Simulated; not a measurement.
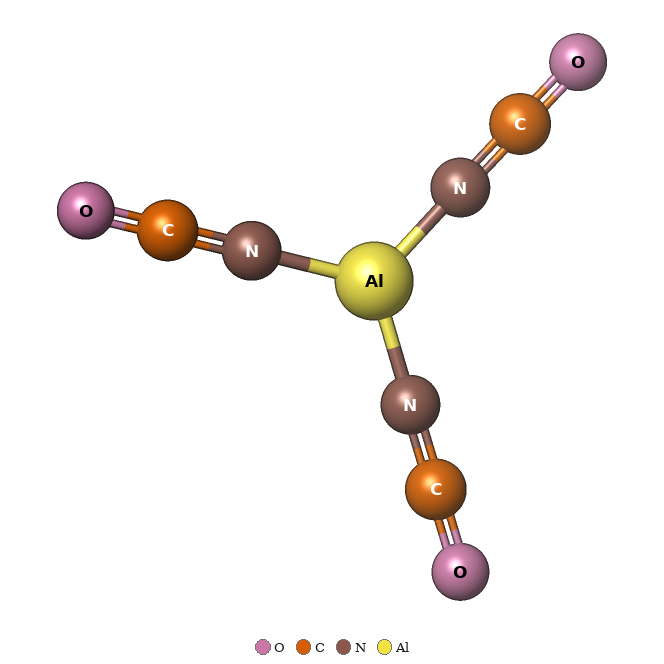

The picture shows the input geometry.

Input:

```yaml
crystal:
  periodic: [false, false, false]
  atoms:
    - {symbol: O, position_ang: [-0.548443, -1.649439, 3.712606]}
    - {symbol: C, position_ang: [-0.391201, -1.179844, 2.660663]}
    - {symbol: N, position_ang: [-0.229522, -0.696233, 1.578724]}
    - {symbol: Al, position_ang: [0.007921, -0.000755, -0.002631]}
    - {symbol: N, position_ang: [0.078151, 1.731260, -0.191757]}
    - {symbol: C, position_ang: [0.126467, 2.919942, -0.315519]}
    - {symbol: O, position_ang: [0.173437, 4.075379, -0.436287]}
    - {symbol: N, position_ang: [0.175267, -1.037251, -1.394880]}
    - {symbol: C, position_ang: [0.289819, -1.757475, -2.342916]}
    - {symbol: O, position_ang: [0.401203, -2.456883, -3.265005]}
basis:
  gaussian: {orbitals: "6-31G*"}
hamiltonian: {xc: {name: revPBE}}
md: {timestep: 2 fs, n_steps: 30, ensemble: nve, temperature: 500, initial_velocities: maxwell_boltzmann, seed: 267}
```

Command:

```sh
dft run in.yaml --threads 2 --pin off --events-out ev --progress --plain --max-ram 32768MiB --backend cpu
```

Result (its end):

```
mean field -20317.32436695 eV, -746.6478989082 hartree, gradient 7.9e-6 eV, S^2 0.000000; 1 other end points of the search recorded, 0 dependent functions left out
the calculation of the forces begins
reference -20317.32441661 eV, -746.6479007334 hartree; 38, 38 occupied and 116, 116 virtual orbitals, 1610 factors
md step    30: t =    60.00 fs  T =   415.7 K  F+E_penalty+E_count = -20317.32436695 eV  E_kin = 0.429916 eV  conserved = -20316.89445140 eV  (34 SCF iters)
Total energy: -20317.32441661 eV, -746.6479007334 hartree
Atom 0 at    -0.424204    -1.930477     3.514181 Å, force    -0.041189     2.138644    -2.160303 eV/Å
Atom 1 at    -0.396095    -1.127361     2.591057 Å, force     0.203661    -0.879322     0.527030 eV/Å
Atom 2 at    -0.339374    -0.301444     1.659106 Å, force    -0.176353    -1.384485     1.642431 eV/Å
Atom 3 at    -0.041651     0.042863    -0.069188 Å, force     0.027761     1.459688     1.050068 eV/Å
Atom 4 at     0.220323     1.771837    -0.489264 Å, force     0.052948     1.629332     0.246822 eV/Å
Atom 5 at     0.198720     3.000178    -0.303818 Å, force    -0.556361     0.943094     0.044313 eV/Å
Atom 6 at     0.118793     4.214998    -0.175026 Å, force     0.414738    -2.949187    -0.338083 eV/Å
Atom 7 at     0.013451    -1.214677    -1.245521 Å, force     0.240746    -1.550157    -1.846149 eV/Å
Atom 8 at     0.254299    -1.905821    -2.234714 Å, force     0.390996    -0.658665    -0.953372 eV/Å
Atom 9 at     0.504680    -2.603115    -3.194025 Å, force    -0.556945     1.251059     1.787243 eV/Å
Dipole moment:    -0.017927    -0.081290    -0.107829 e Å
```

Self-consistency was reached.

Cost: the run behind this (10 atoms in its input) needed 96 s on 2 threads of AMD EPYC 7R13. The host was shared, so the time is rough. The program was a development build.
